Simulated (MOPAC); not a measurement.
## Excited-state calculation of Si4H10

The run: excited-state calculation of Si4H10 (n-SiSiSiSiH10). Method and program: PM3, closed shell, COSMO solvent dmso (MOPAC 23.2.5).

The geometry comes from this level: GFN2-xTB.

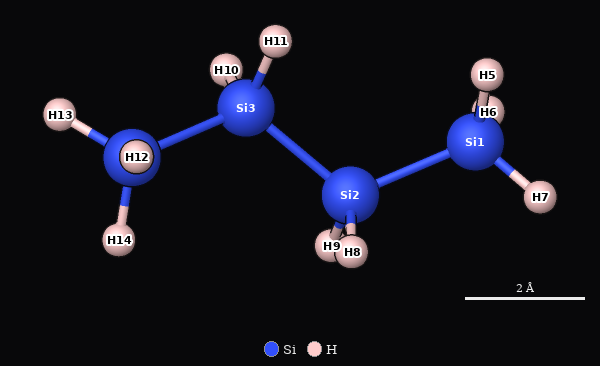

The input geometry (ball-and-stick view, seen at a tilt; atoms are numbered from 1 in the order of the input). Bond lengths as drawn: H–Si 1.47 Å and Si–Si 2.31 to 2.32 Å.

What the run reported:

| quantity | value |
| --- | --- |
| outcome | refused by the program |
| hardware | 1 thread of Arm Neoverse N1, 16 GiB of memory available, shared host |

What went wrong:

Some settings of this run were drawn to be unusual or wrong. The program refused the input: “NUMBER OF M.O.s REQUESTED IN C.I. IS GREATER THAN THE NUMBER OF ORBITALS”

Input (mol.mop):
```
PM3 SINGLET ITRY=65 EPS=46.8 1SCF MECI C.I.=(29,2) THREADS=1 AUX(PRECISION=6)
job H10Si4

Si    0.000000  0    0.000000  0    0.000000  0   0   0   0
Si    2.314188  1    0.000000  0    0.000000  0   1   0   0
Si    2.324711  1  117.657350  1    0.000000  0   2   1   0
Si    2.315348  1  117.749730  1 -159.588200  1   3   2   1
H     1.466215  1  110.753630  1   38.990840  1   1   2   3
H     1.465172  1  106.495430  1  122.253950  1   1   5   2
H     1.465812  1  106.266330  1 -112.876440  1   1   6   5
H     1.474551  1  109.289850  1  156.459800  1   2   1   6
H     1.473710  1  102.679280  1 -114.636650  1   2   8   3
H     1.473526  1  109.571490  1  124.727980  1   3   4   2
H     1.474452  1  102.679270  1  114.243020  1   3  10   2
H     1.465627  1  111.888270  1 -149.339290  1   4   3  10
H     1.465785  1  106.161490  1 -125.594450  1   4  12   3
H     1.465962  1  106.454510  1 -112.939910  1   4  12  13
```

Launch command:
```bash
mopac mol.mop
```

Output:
```
MOPAC v23.2.5
PM3 CALCULATION RESULTS

 *  PM3        - The PM3 Hamiltonian to be used
 *  SINGLET    - SPIN STATE DEFINED AS A SINGLET
 *  C.I.=(N,M) - 2 DOUBLY FILLED LEVELS USED IN A C.I. INVOLVING 29 M.O.'S
 *  EPS=46.8   - USE COSMO IMPLICIT SOLVATION MODEL
 *  1SCF       - DO 1 SCF AND THEN STOP
 *  THREADS=1  - MULTI-THREADING NOT USED
 *  ITRY=      - DO A MAXIMUM OF    65 ITERATIONS FOR SCF
 *  AUX        - OUTPUT AUXILIARY INFORMATION
 *  MECI       - M.E.C.I. WORKING TO BE PRINTED
PM3 SINGLET ITRY=65 EPS=46.8 1SCF MECI C.I.=(29,2) THREADS=1 AUX(PRECISION=6)
 job H10Si4

  ATOM    CHEMICAL      BOND LENGTH      BOND ANGLE     TWIST ANGLE
 NUMBER    SYMBOL       (ANGSTROMS)      (DEGREES)       (DEGREES)
   (I)                     NA:I           NB:NA:I       NC:NB:NA:I       NA    NB    NC
     1      Si          0.00000000       0.0000000       0.0000000        0     0     0
     2      Si          2.31418800  *    0.0000000       0.0000000        1     0     0
     3      Si          2.32471100  *  117.6573500  *    0.0000000        2     1     0
     4      Si          2.31534800  *  117.7497300  * -159.5882000  *     3     2     1
     5       H          1.46621500  *  110.7536300  *   38.9908400  *     1     2     3
     6       H          1.46517200  *  106.4954300  *  122.2539500  *     1     5     2
     7       H          1.46581200  *  106.2663300  * -112.8764400  *     1     6     5
     8       H          1.47455100  *  109.2898500  *  156.4598000  *     2     1     6
     9       H          1.47371000  *  102.6792800  * -114.6366500  *     2     8     3
    10       H          1.47352600  *  109.5714900  *  124.7279800  *     3     4     2
    11       H          1.47445200  *  102.6792700  *  114.2430200  *     3    10     2
    12       H          1.46562700  *  111.8882700  * -149.3392900  *     4     3    10
    13       H          1.46578500  *  106.1614900  * -125.5944500  *     4    12     3
    14       H          1.46596200  *  106.4545100  * -112.9399100  *     4    12    13

          CARTESIAN COORDINATES

    NO.       ATOM           X           Y           Z

     1        Si          0.0000      0.0000      0.0000
     2        Si          2.3142      0.0000      0.0000
     3        Si          3.3933      2.0591      0.0000
     4        Si          5.5947      2.1225     -0.7146
     5         H         -0.5196      1.0657     -0.8627
     6         H         -0.5537      0.2387      1.3354
     7         H         -0.6067     -1.2452     -0.4795
     8         H          2.8013     -0.7717     -1.1582
     9         H          2.8065     -0.7880      1.1439
    10         H          3.2957      2.6410      1.3502
    11         H          2.5939      2.9934     -0.8137
    12         H          5.6928      2.2620     -2.1703
    13         H          6.3876      3.2162     -0.1457
    14         H          6.2963      0.8830     -0.3680

           Empirical Formula: H10 Si4  =    14 atoms

      MOLECULAR POINT GROUP   :   C1

 SINGLET STATE CALCULATION

      RHF CALCULATION, NO. OF DOUBLY OCCUPIED LEVELS = 13

          Number of doubly-occupied levels requested in C.I.: 2
          Total number of M.O.s requested in C.I.:           29
          Calculated number of empty M.O.s requested in C.I.:27
          Index of highest M.O. requested in C.I.:           40
          Number of M.O.s in system:                         26

          NUMBER OF M.O.s REQUESTED IN C.I. IS GREATER THAN THE NUMBER OF ORBITALS

 *                                                                            *
 *     Error and normal termination messages reported in this calculation     *
 *                                                                            *
 * NUMBER OF M.O.s REQUESTED IN C.I. IS GREATER THAN THE NUMBER OF ORBITALS   *
 * JOB ENDED NORMALLY                                                         *
 *                                                                            *

 TOTAL JOB TIME:             0.00 SECONDS

 == MOPAC DONE ==
```
